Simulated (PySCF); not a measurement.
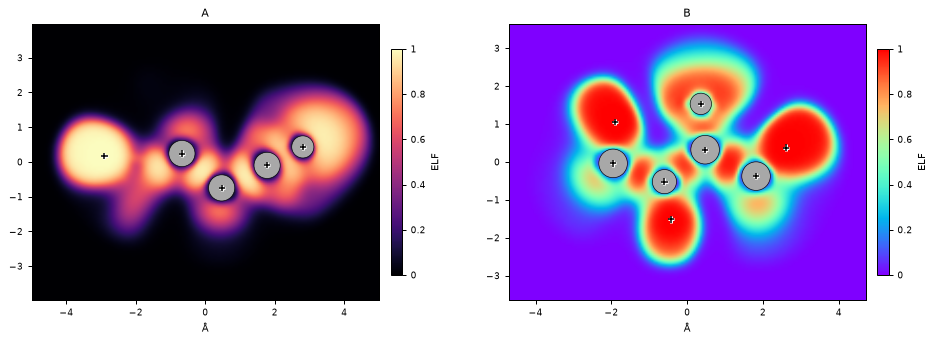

The electron localisation function of 2 systems, each on a plane through atoms (crosses mark nuclei in the plane; grey discs cover the cores).

All numbers below come from CAM-B3LYP/def2-SVPD, SCF density, gas phase in PySCF.

System 1: C$_{3}$H$_{7}$NO (SMILES CNC(C)=O), the plane of atoms N2, C1 and H8. Geometry: PBE0-D3(BJ)/def2-SVP.

```xyz
12

C     1.8821   -0.1382   -0.2077
N     0.5019    0.2441   -0.3257
C    -0.4775   -0.3111    0.4446
C    -1.8715    0.2032    0.1546
O    -0.2523   -1.1589    1.2850
H     2.2670   -0.5879   -1.1383
H     2.5237    0.7178    0.0584
H     1.9421   -0.8864    0.5938
H     0.2435    0.9465   -1.0047
H    -2.2040   -0.1310   -0.8408
H    -2.5564   -0.1972    0.9104
H    -1.9083    1.3032    0.1717
```

System 2: C$_{5}$H$_{7}$N, the plane of atoms C2, C3 and C4. Geometry: PBE0-D3(BJ)/def2-SVP.

```yaml
atoms:
  - { symbol: N, position_ang: [-2.5424, 1.9123, -1.3542] }
  - { symbol: C, position_ang: [-1.9649, 1.0172, -0.9027] }
  - { symbol: C, position_ang: [-1.2167, -0.1087, -0.3502] }
  - { symbol: C, position_ang: [0.2050, -0.1754, -0.8628] }
  - { symbol: C, position_ang: [1.2779, 0.6355, -0.2032] }
  - { symbol: C, position_ang: [1.2537, -0.8555, -0.0354] }
  - { symbol: H, position_ang: [-1.7631, -1.0359, -0.5918] }
  - { symbol: H, position_ang: [-1.2228, -0.0190, 0.7488] }
  - { symbol: H, position_ang: [0.2803, -0.2949, -1.9482] }
  - { symbol: H, position_ang: [2.0502, 1.0799, -0.8353] }
  - { symbol: H, position_ang: [0.9932, 1.2533, 0.6535] }
  - { symbol: H, position_ang: [0.9560, -1.2577, 0.9374] }
  - { symbol: H, position_ang: [2.0086, -1.4532, -0.5519] }
```

Which map belongs to which system?

Panel A is system 2, C$_{5}$H$_{7}$N: the plane holds N, C and H. C–N (1.16 Å): the ELF peaks at about 0.85 between the atoms; a short, multiple covalent bond. Panel B is system 1, C$_{3}$H$_{7}$NO: the plane holds C, N, O and H. C–O (1.21 Å): the ELF peaks at about 0.85 between the atoms (a multiple bond).

Run times: two timed runs behind this (TDDFT CAM-B3LYP/def2-SVPD; inputs of 12 to 13 atoms) needed 37 s of wall time each, on one thread of Intel Xeon Platinum 8259CL or Intel Xeon Platinum 8375C. The hosts were shared with other jobs.
